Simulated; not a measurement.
**Ge₂H₇F: nudged elastic band (part 2 of 2)**

The same run, continued: Ge₂H₇F; RKS B3LYP/def2-mTZVP. It belongs to a series of runs on one base structure; here: band between the two ends.

Geometry of the input (Å):
```
Ge -0.3422  0.2500  -0.3623
F  0.3942  -0.2090  1.1811
H  0.8316  0.7085  -1.2524
H  -1.2655  1.4410  -0.0330
Ge -1.5132  -1.7264  -1.1918
H  -2.5652  -2.1798  -0.1664
H  -2.2184  -1.3788  -2.5169
H  -0.5093  -2.8654  -1.4363
H  2.1240  -2.6316  2.7404
H  1.7466  -2.0703  2.4333
```

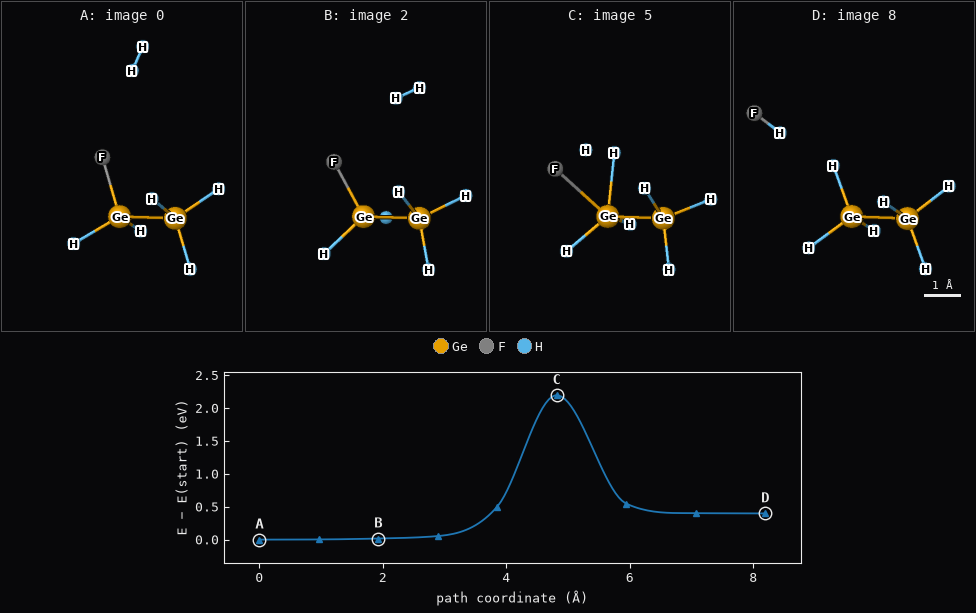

**Figure 1.** Images of the last band (counted from 0; ball-and-stick, seen at a tilt) above the energy along the path; the line is a cubic interpolation that uses the forces. The highest image is number 5, 2.196 eV above the start and 1.798 eV above the end (the climbing image); the end lies 0.398 eV above the start. The path is 8.19 Å long. The band converged in 27 iterations.

```
Total energy: -115869.20371856 eV, -4258.1146976899 hartree
Atom 0 at     0.129601    -0.215363    -0.046375 Å, force    -0.004648     0.003070     0.001128 eV/Å
Atom 1 at    -0.143346    -0.445929     2.061830 Å, force     0.001660    -0.004093     0.001444 eV/Å
Atom 2 at     1.374971     0.090773    -0.917572 Å, force    -0.001117     0.000288    -0.000106 eV/Å
Atom 3 at    -0.527886     1.149758     0.238387 Å, force    -0.000735     0.000760     0.000581 eV/Å
Atom 4 at    -1.336571    -1.936854    -0.960045 Å, force     0.000171     0.001569    -0.001858 eV/Å
Atom 5 at    -2.088871    -2.630899     0.183437 Å, force    -0.004106     0.002749     0.000333 eV/Å
Atom 6 at    -2.341700    -1.269002    -1.916242 Å, force     0.004424    -0.001677    -0.002110 eV/Å
Atom 7 at    -0.497153    -2.963496    -1.739158 Å, force     0.000384    -0.002552     0.004085 eV/Å
Atom 8 at     1.323888    -1.350174     0.868495 Å, force     0.001056     0.000350    -0.002532 eV/Å
Atom 9 at     0.789767    -1.090611     1.622843 Å, force     0.002912    -0.000464    -0.000965 eV/Å
Dipole moment:     0.009789    -0.096809    -0.499500 e Å
this run last wrote the band of iteration 27 to [file]; this run last wrote the band within `neb.f_tol` of iteration 26 to [file]
```

The last band as extended XYZ (Å, eV, eV/Å)
```
10
Properties=species:S:1:pos:R:3:forces:R:3 image=0 energy=-115871.39923
Ge   -0.3422    0.2500   -0.3623    0.0032   0.0017  -0.0112
F     0.3942   -0.2090    1.1811   -0.0046   0.0032  -0.0093
H     0.8316    0.7085   -1.2524   -0.0114   0.0021   0.0139
H    -1.2655    1.4410   -0.0330    0.0113  -0.0045   0.0014
Ge   -1.5132   -1.7264   -1.1918   -0.0009  -0.0133   0.0085
H    -2.5652   -2.1798   -0.1664   -0.0022   0.0047   0.0007
H    -2.2184   -1.3788   -2.5169    0.0062   0.0002   0.0005
H    -0.5093   -2.8654   -1.4363   -0.0023   0.0059  -0.0052
H     2.1240   -2.6316    2.7404   -0.0019   0.0027  -0.0007
H     1.7466   -2.0703    2.4333    0.0026  -0.0027   0.0015
10
Properties=species:S:1:pos:R:3:forces:R:3 image=1 energy=-115871.39673
Ge   -0.3288    0.3125   -0.3033   -0.0004   0.0011  -0.0009
F     0.2512    0.0217    1.3441    0.0021  -0.0009  -0.0010
H     0.9259    0.6995   -1.1117   -0.0017   0.0014  -0.0016
H    -1.2835    1.5179   -0.1873   -0.0008  -0.0010   0.0015
Ge   -1.4049   -1.7541   -1.0362   -0.0010  -0.0002  -0.0007
H    -2.4946   -2.1565   -0.0292   -0.0014   0.0012  -0.0018
H    -2.0513   -1.5245   -2.4158    0.0011  -0.0002  -0.0010
H    -0.3630   -2.8789   -1.1498   -0.0011   0.0005   0.0011
H     1.8876   -2.7759    2.1874    0.0016  -0.0019   0.0031
H     1.5441   -2.1236    2.0974    0.0015   0.0000   0.0013
10
Properties=species:S:1:pos:R:3:forces:R:3 image=2 energy=-115871.38270
Ge   -0.2711    0.2307   -0.1903   -0.0022   0.0013  -0.0009
F    -0.0844    0.0334    1.5593    0.0049  -0.0011  -0.0021
H     1.1615    0.4097   -0.7313   -0.0038   0.0067  -0.0060
H    -1.0750    1.5356   -0.3601   -0.0068   0.0012   0.0023
Ge   -1.4214   -1.7691   -1.0016   -0.0010   0.0017  -0.0004
H    -2.4085   -2.2593    0.0695   -0.0065   0.0058  -0.0028
H    -2.1969   -1.4230   -2.2869    0.0045  -0.0019  -0.0058
H    -0.4058   -2.8803   -1.3164    0.0000  -0.0011   0.0073
H     1.9050   -2.5625    1.7436    0.0054  -0.0069   0.0071
H     1.4793   -1.9770    1.9098    0.0055  -0.0058   0.0013
10
Properties=species:S:1:pos:R:3:forces:R:3 image=3 energy=-115871.34557
Ge   -0.1955    0.1225   -0.0941   -0.0114   0.0192  -0.0243
F    -0.2615    0.0022    1.6711   -0.0019   0.0148   0.0038
H     1.3023    0.1379   -0.4593   -0.0118   0.0192   0.0118
H    -0.8340    1.4907   -0.4020   -0.0227   0.0082  -0.0262
Ge   -1.4224   -1.8041   -0.9797   -0.0042   0.0085  -0.0084
H    -2.1895   -2.4884    0.1622   -0.0097   0.0093  -0.0009
H    -2.4169   -1.3263   -2.0543   -0.0054  -0.0094  -0.0010
H    -0.4524   -2.8132   -1.6205    0.0061   0.0120   0.0096
H     1.8019   -2.2029    1.3804    0.0282  -0.0451   0.0283
H     1.3508   -1.7803    1.7920    0.0328  -0.0367   0.0073
10
Properties=species:S:1:pos:R:3:forces:R:3 image=4 energy=-115870.89967
Ge   -0.0869   -0.0383   -0.0110   -0.2694   0.2213   0.0644
F    -0.2487   -0.1631    1.7777   -0.0569   0.2528  -0.3282
H     1.3558    0.0202   -0.5885   -0.0933  -0.0060   0.3751
H    -0.6870    1.3590   -0.1094   -0.2359   0.2377  -0.3168
Ge   -1.3601   -1.9079   -0.9514   -0.0420   0.0497   0.0074
H    -2.1440   -2.5959    0.1755   -0.0283  -0.0037  -0.0069
H    -2.3350   -1.3231   -1.9881   -0.0512  -0.0362  -0.0276
H    -0.4589   -2.9413   -1.6555    0.0311   0.0776   0.0518
H     1.5403   -1.6571    1.0944    0.3084  -0.3690   0.1850
H     1.1072   -1.4143    1.6517    0.4375  -0.4244  -0.0041
10
Properties=species:S:1:pos:R:3:forces:R:3 image=5 energy=-115869.20344
Ge    0.1296   -0.2154   -0.0464   -0.0046   0.0031   0.0011
F    -0.1433   -0.4459    2.0618    0.0017  -0.0041   0.0014
H     1.3750    0.0908   -0.9176   -0.0011   0.0003  -0.0001
H    -0.5279    1.1498    0.2384   -0.0007   0.0008   0.0006
Ge   -1.3366   -1.9369   -0.9600    0.0002   0.0016  -0.0019
H    -2.0889   -2.6309    0.1834   -0.0041   0.0027   0.0003
H    -2.3417   -1.2690   -1.9162    0.0044  -0.0017  -0.0021
H    -0.4972   -2.9635   -1.7392    0.0004  -0.0026   0.0041
H     1.3239   -1.3502    0.8685    0.0011   0.0003  -0.0025
H     0.7898   -1.0906    1.6228    0.0029  -0.0005  -0.0010
10
Properties=species:S:1:pos:R:3:forces:R:3 image=6 energy=-115870.85022
Ge    0.3082   -0.2786   -0.3092    0.1022  -0.0443  -0.1375
F    -0.0518   -0.7850    2.6460    0.0165  -0.1404   0.2679
H     1.2600    0.2059   -1.4082   -0.0299   0.0366  -0.2287
H    -0.3061    0.9428    0.3954    0.1073  -0.0863   0.0378
Ge   -1.3555   -1.9051   -1.0290    0.0095   0.0060  -0.0476
H    -1.9995   -2.5898    0.1891    0.0232   0.0371  -0.0079
H    -2.4503   -1.2256   -1.8689   -0.0057  -0.0050  -0.0207
H    -0.6404   -2.9668   -1.8827   -0.0337  -0.0381  -0.0344
H     1.2914   -1.0584    0.6354   -0.0517   0.1620  -0.0769
H     0.6268   -1.0011    2.0277   -0.1377   0.0724   0.2481
10
Properties=species:S:1:pos:R:3:forces:R:3 image=7 energy=-115870.99640
Ge    0.2050   -0.2689   -0.4103   -0.0060   0.0069  -0.0059
F     0.5856   -1.0412    3.2713    0.0041  -0.0028   0.0056
H     1.1022    0.2465   -1.5497   -0.0028  -0.0007   0.0010
H    -0.4574    0.9297    0.2922    0.0002  -0.0038  -0.0036
Ge   -1.4367   -1.8992   -1.1809   -0.0021   0.0039  -0.0034
H    -2.1572   -2.5280    0.0238   -0.0030   0.0017  -0.0002
H    -2.4730   -1.2044   -2.0827    0.0028  -0.0023  -0.0021
H    -0.7368   -3.0085   -1.9864    0.0007  -0.0018   0.0012
H     1.1533   -0.9364    0.6242    0.0042  -0.0013   0.0053
H     0.8977   -0.9514    2.3941    0.0018   0.0003   0.0020
10
Properties=species:S:1:pos:R:3:forces:R:3 image=8 energy=-115871.00096
Ge    0.0339   -0.2972   -0.3286   -0.0002  -0.0015  -0.0013
F     1.3523   -1.0250    3.4282    0.0035   0.0016   0.0090
H     1.0453    0.2508   -1.3509    0.0004   0.0004   0.0017
H    -0.6866    0.8816    0.3494    0.0003   0.0006   0.0012
Ge   -1.5328   -1.8738   -1.3317   -0.0060  -0.0053  -0.0004
H    -2.4753   -2.4358   -0.2527    0.0010   0.0024  -0.0027
H    -2.3711   -1.1628   -2.4098    0.0039   0.0009   0.0034
H    -0.7634   -3.0369   -1.9827    0.0010   0.0005  -0.0001
H     0.8592   -1.0230    0.7683   -0.0004   0.0021   0.0014
H     1.2211   -0.9396    2.5063   -0.0035  -0.0016  -0.0121
```

Summary

- outcome: converged
- highest image above the start: 2.196 eV
- highest image above the end: 1.798 eV
- wall time: 5.8 min (CPU time 20 min)
- peak memory: 0.29 GiB

Remarks

Whether the highest image is a saddle point, and of what order, was not checked.

Hardware used: 4 threads of Arm Neoverse V1. The host was shared, and the program was a development build.
